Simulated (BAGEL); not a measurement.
# B3LYP/cc-pVDZ (density fitting with qzvpp-jkfit) run of C2H6N2 (SMILES C=NNC)

Aim: the energy change on altering one bond length of C2H6N2 at B3LYP/cc-pVDZ (density fitting with qzvpp-jkfit), from 2 runs. 

The results are computed with BAGEL 1.2.2.

1 further run of the same task is left out (set aside as unsound or not needed). Runs told in other sessions of the task aren't counted.

### Step 1. The molecule

C2H6N2 has 10 atoms, charge 0, and is taken as a singlet. SMILES: `C=NNC`. The shape is that of a GFN2-xTB optimisation. This is one conformer, not always the lowest.

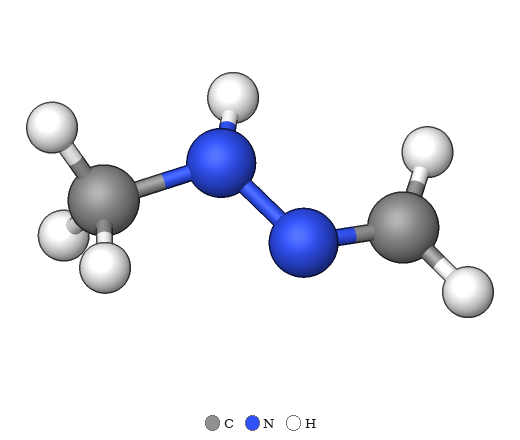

The structure, seen from a chosen angle (carbon grey, nitrogen blue, hydrogen white).

### Step 2. The energy at B3LYP/cc-pVDZ (density fitting with qzvpp-jkfit)

Input file dft.json:

```json
{ "bagel" : [

{
  "title" : "molecule",
  "basis" : "cc-pvdz.json",
  "df_basis" : "qzvpp-jkfit",
  "angstrom" : true,
  "geometry" : [
    { "atom" : "C", "xyz" : [   -0.151520,    1.912180,    0.349430 ] },
    { "atom" : "N", "xyz" : [    0.268200,    0.860760,   -0.212570 ] },
    { "atom" : "N", "xyz" : [    0.096020,   -0.334960,    0.342930 ] },
    { "atom" : "C", "xyz" : [    0.215020,   -1.479440,   -0.521860 ] },
    { "atom" : "H", "xyz" : [    0.085960,    2.853360,   -0.111080 ] },
    { "atom" : "H", "xyz" : [   -0.726590,    1.921020,    1.278390 ] },
    { "atom" : "H", "xyz" : [   -0.568480,   -0.416430,    1.114630 ] },
    { "atom" : "H", "xyz" : [    0.534730,   -2.341580,    0.063260 ] },
    { "atom" : "H", "xyz" : [   -0.723880,   -1.725390,   -1.033180 ] },
    { "atom" : "H", "xyz" : [    0.970540,   -1.249520,   -1.269970 ] }
  ]
},
{
  "title" : "ks",
  "xc_func" : "b3lyp"
},
{
  "title" : "print",
  "file" : "orbitals.molden",
  "orbitals" : true
}

]}
```

The basis set cc-pVDZ is read from a file made from the Basis Set Exchange's data (not shown).

Command:

```sh
$ BAGEL_NUM_THREADS=1 BAGEL dft.json > dft.out
```

The log of the run:

```text
* using 1 threads per process

  ===============================================================
  ===============================================================

  *** Geometry ***

  { "atom" : "C", "xyz" : [     -0.286331,      3.613497,      0.660327 ] },
  { "atom" : "N", "xyz" : [      0.506825,      1.626601,     -0.401699 ] },
  { "atom" : "N", "xyz" : [      0.181452,     -0.632983,      0.648044 ] },
  { "atom" : "C", "xyz" : [      0.406329,     -2.795736,     -0.986172 ] },
  { "atom" : "H", "xyz" : [      0.162441,      5.392069,     -0.209911 ] },
  { "atom" : "H", "xyz" : [     -1.373056,      3.630202,      2.415807 ] },
  { "atom" : "H", "xyz" : [     -1.074272,     -0.786939,      2.106345 ] },
  { "atom" : "H", "xyz" : [      1.010493,     -4.424945,      0.119544 ] },
  { "atom" : "H", "xyz" : [     -1.367935,     -3.260515,     -1.952427 ] },
  { "atom" : "H", "xyz" : [      1.834055,     -2.361251,     -2.399895 ] },

  Number of auxiliary basis functions:      412

  Since a DF basis is specified, we compute 2- and 3-index integrals:
    o Being stored without compression. Storage requirement is 0.024 GB

  Number of basis functions:       86
  Number of electrons      :       32

    * METHOD: MOLECULE                             0.19

  *** Kohn-Sham DFT ***

    * Removing 18213 points whose weight is below 1.00e-10
    * Grid points: 130847

  === Nuclear Repulsion ===
   122.2765777767

       - DIIS with orbital gradients will be used.

  === KS iteration (b3lyp / cc-pvdz.json) ===
      0       -157.09317930          0.12888197           0.43
      1       -153.07395399          0.13797477           0.40
      2       -144.24297424          0.16994761           0.39
      3       -186.11044918          0.07439781           0.39
      4       -184.66115806          0.08960173           0.39
      5       -187.67834328          0.05312363           0.39
      6       -187.09260358          0.06140839           0.40
      7       -188.04289206          0.04936291           0.39
      8       -189.26527236          0.00551462           0.40
      9       -189.26685847          0.00489094           0.39
     10       -189.27746580          0.00148334           0.40
     11       -189.27859001          0.00017703           0.41
     12       -189.27860224          0.00008657           0.40
     13       -189.27860573          0.00003445           0.40
     14       -189.27860638          0.00000558           0.40
     15       -189.27860639          0.00000150           0.40
     16       -189.27860639          0.00000055           0.39
     17       -189.27860639          0.00000013           0.40
     18       -189.27860639          0.00000003           0.40
     19       -189.27860639          0.00000002           0.40
     20       -189.27860639          0.00000000           0.40
    * SCF iteration converged.

    * Permanent dipole moment:
           (    0.409611,     0.429128,    -0.337942) a.u.

    * METHOD: KS                                   9.20

    * METHOD: PRINT                                0.02

  ===============================================================
```

Run time: 9.6 s. Hardware: 1 thread of Arm Neoverse V1, shared host; peak memory 0.49 GiB.

### Step 3. The distorted shape at the same level

Input file input.json:

```json
{ "bagel" : [

{
  "title" : "molecule",
  "basis" : "cc-pvdz.json",
  "df_basis" : "qzvpp-jkfit",
  "angstrom" : true,
  "geometry" : [
    { "atom" : "C", "xyz" : [   -0.169370,    2.083849,    0.479146 ] },
    { "atom" : "N", "xyz" : [    0.250350,    1.032429,   -0.082854 ] },
    { "atom" : "N", "xyz" : [    0.078170,   -0.163291,    0.472646 ] },
    { "atom" : "C", "xyz" : [    0.215020,   -1.479440,   -0.521860 ] },
    { "atom" : "H", "xyz" : [    0.068110,    3.025029,    0.018636 ] },
    { "atom" : "H", "xyz" : [   -0.744440,    2.092689,    1.408106 ] },
    { "atom" : "H", "xyz" : [   -0.586330,   -0.244761,    1.244346 ] },
    { "atom" : "H", "xyz" : [    0.534730,   -2.341580,    0.063260 ] },
    { "atom" : "H", "xyz" : [   -0.723880,   -1.725390,   -1.033180 ] },
    { "atom" : "H", "xyz" : [    0.970540,   -1.249520,   -1.269970 ] }
  ]
},
{ "title" : "ks", "xc_func" : "b3lyp" },
{ "title" : "print", "file" : "orbitals.molden", "orbitals" : true }

]}
```

The basis set cc-pVDZ is read from a file made from the Basis Set Exchange's data (not shown).

Command:

```sh
$ BAGEL_NUM_THREADS=1 BAGEL input.json > input.out
```

The log of the run:

```text
* using 1 threads per process

  ===============================================================
  ===============================================================

  *** Geometry ***

  { "atom" : "C", "xyz" : [     -0.320063,      3.937904,      0.905455 ] },
  { "atom" : "N", "xyz" : [      0.473093,      1.951008,     -0.156571 ] },
  { "atom" : "N", "xyz" : [      0.147720,     -0.308575,      0.893171 ] },
  { "atom" : "C", "xyz" : [      0.406329,     -2.795736,     -0.986172 ] },
  { "atom" : "H", "xyz" : [      0.128709,      5.716476,      0.035217 ] },
  { "atom" : "H", "xyz" : [     -1.406788,      3.954609,      2.660935 ] },
  { "atom" : "H", "xyz" : [     -1.108003,     -0.462531,      2.351473 ] },
  { "atom" : "H", "xyz" : [      1.010493,     -4.424945,      0.119544 ] },
  { "atom" : "H", "xyz" : [     -1.367935,     -3.260515,     -1.952427 ] },
  { "atom" : "H", "xyz" : [      1.834055,     -2.361251,     -2.399895 ] },

  Number of auxiliary basis functions:      412

  Since a DF basis is specified, we compute 2- and 3-index integrals:
    o Being stored without compression. Storage requirement is 0.024 GB

  Number of basis functions:       86
  Number of electrons      :       32

    * METHOD: MOLECULE                             0.19

  *** Kohn-Sham DFT ***

    * Removing 17687 points whose weight is below 1.00e-10
    * Grid points: 131373

  === Nuclear Repulsion ===
   118.1921365164

       - DIIS with orbital gradients will be used.

  === KS iteration (b3lyp / cc-pvdz.json) ===
      0       -153.94424575          0.12010272           0.41
      1       -111.96921913          0.15476441           0.39
      2       -147.53587955          0.14494466           0.40
      3       -175.49430744          0.07932702           0.39
      4       -178.60207660          0.10764491           0.40
      5       -188.61181765          0.03383440           0.40
      6       -188.76172278          0.02854339           0.40
      7       -188.49857185          0.03530237           0.40
      8       -189.02733847          0.02124275           0.41
      9       -189.15245078          0.01418847           0.40
     10       -189.25098747          0.00409230           0.40
     11       -189.26050777          0.00052332           0.40
     12       -189.26064179          0.00018159           0.40
     13       -189.26065587          0.00008969           0.40
     14       -189.26066013          0.00001640           0.40
     15       -189.26066026          0.00000751           0.40
     16       -189.26066027          0.00000473           0.40
     17       -189.26066028          0.00000102           0.40
     18       -189.26066028          0.00000027           0.40
     19       -189.26066028          0.00000006           0.40
     20       -189.26066028          0.00000004           0.40
     21       -189.26066028          0.00000002           0.40
     22       -189.26066028          0.00000000           0.40
    * SCF iteration converged.

    * Permanent dipole moment:
           (    0.412001,     0.597222,    -0.210795) a.u.

    * METHOD: KS                                  10.08

    * METHOD: PRINT                                0.02

  ===============================================================
```

Run time: 11 s. Hardware: 1 thread of Arm Neoverse V1, shared host; peak memory 0.5 GiB.

### Step 4. Results

At B3LYP/cc-pVDZ (density fitting with qzvpp-jkfit):

```
                                                         quantity          value
                                        first shape: total energy  -189.27861 Eh
                                       first shape: dipole moment         1.74 D
                                         first shape: HOMO energy       -5.76 eV
                                         first shape: LUMO energy        0.51 eV
                                       first shape: HOMO–LUMO gap        6.27 eV
                                    distorted shape: total energy  -189.26066 Eh
                                   distorted shape: dipole moment         1.92 D
                                     distorted shape: HOMO energy       -5.73 eV
                                     distorted shape: LUMO energy        0.57 eV
                                   distorted shape: HOMO–LUMO gap        6.29 eV
energy change with the N3–C4 bond stretched from 1.439 to 1.655 Å       0.488 eV
```

In words: With the N3–C4 bond stretched from 1.439 to 1.655 Å the energy rises by 0.49 eV (47.1 kJ/mol). The first shape isn't relaxed at this level, so the change isn't measured from a minimum.
